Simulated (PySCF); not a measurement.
# C$_{6}$H$_{3}$F$_{3}$: what the fields show

```yaml
atoms:
  - { symbol: C, position_ang: [-3.0532, 1.4172, 0.4095] }
  - { symbol: C, position_ang: [-2.1605, 0.7233, -0.0149] }
  - { symbol: C, position_ang: [-1.1627, -0.3292, -0.3855] }
  - { symbol: C, position_ang: [-0.5810, -1.3349, 0.4817] }
  - { symbol: C, position_ang: [0.1898, -0.3064, 0.3943] }
  - { symbol: C, position_ang: [1.4692, 0.3769, 0.6433] }
  - { symbol: F, position_ang: [1.4405, 1.6472, 1.0846] }
  - { symbol: F, position_ang: [2.0053, -0.2988, 1.6546] }
  - { symbol: F, position_ang: [2.2133, 0.4219, -0.4400] }
  - { symbol: H, position_ang: [-3.7193, 2.2514, 0.4590] }
  - { symbol: H, position_ang: [-1.0907, -0.4139, -1.4627] }
  - { symbol: H, position_ang: [-0.6320, -2.3244, 0.8928] }
```

Geometry: GFN2-xTB, MD frame at 250 fs, 400 K.

The calculation used PBE0/pcSseg-1, SCF density, gas phase, non-relativistic (PySCF).

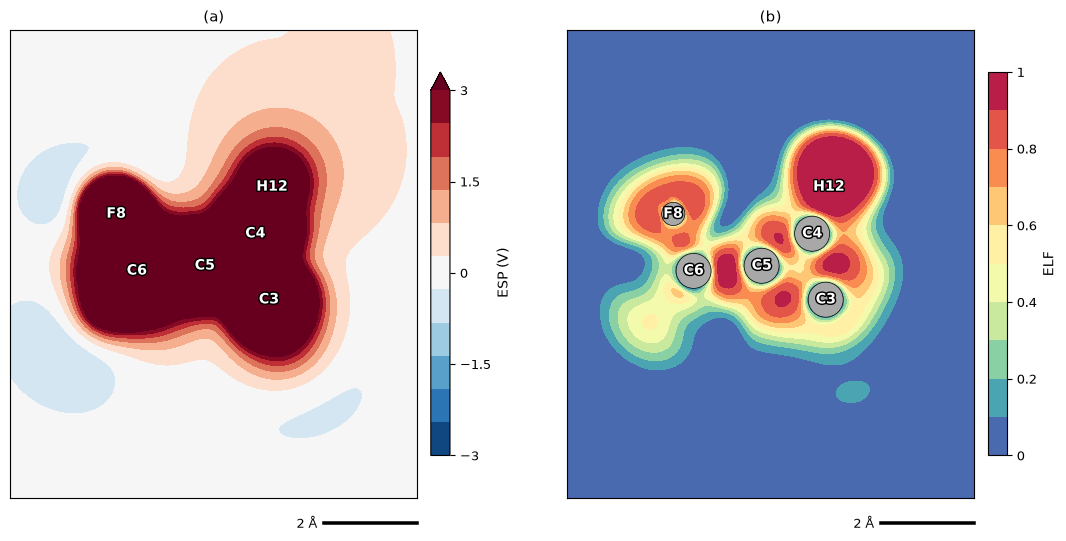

Figure 1. (a) electrostatic potential; (b) electron localisation function on the plane of atoms C3, C5 and C4. Grey discs cover the atomic cores in the ELF map.

Q: Describe what can be read from this map.

A:
- The plane passes through C, F and H nuclei.
- C–F (1.33 Å): the ELF peaks at about 0.85 between the atoms: a polar covalent bond.
- C–H (1.07 Å): the ELF climbs to about 1 towards the hydrogen, as it does in any bond to H; an ordinary covalent bond to hydrogen.
- C–C (1.29 Å): the ELF peaks at about 0.85 between the atoms (a multiple bond).
- The ELF also peaks beside F8, away from the bonds: lone-pair regions.
- In this plane, outside the dense part of the molecule, the potential is most negative (−0.5 V) near F7, which lies off the plane.

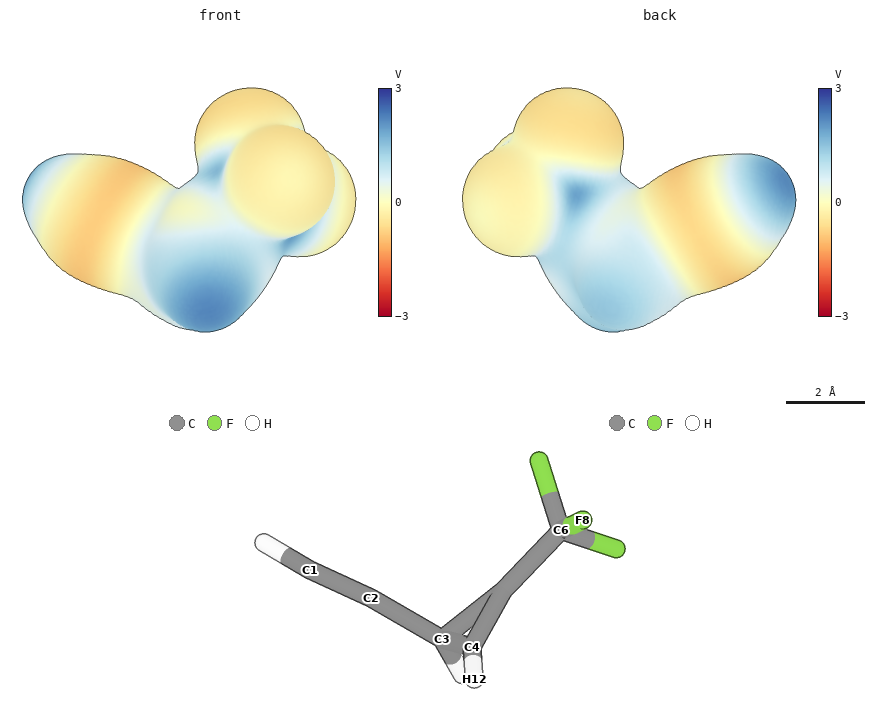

Figure 2. The molecular electrostatic potential painted on the density surface at 0.004 e/bohr³, seen from the front and from behind; red is negative and blue positive. The bare structure is drawn below in the same view.

Q: Describe the electrostatic potential map.

A: The most negative region (about −0.8 V) lies over C1 and C2, the most positive (about +2.1 V) over H10 and H12.

Cost: the PBE0/pcSseg-1 NMR shielding run behind this (12 atoms in its input) needed 23 s of wall time on one thread of Arm Neoverse V1, with a peak memory of 0.74 GiB. The host was shared with other jobs, which can slow a run.
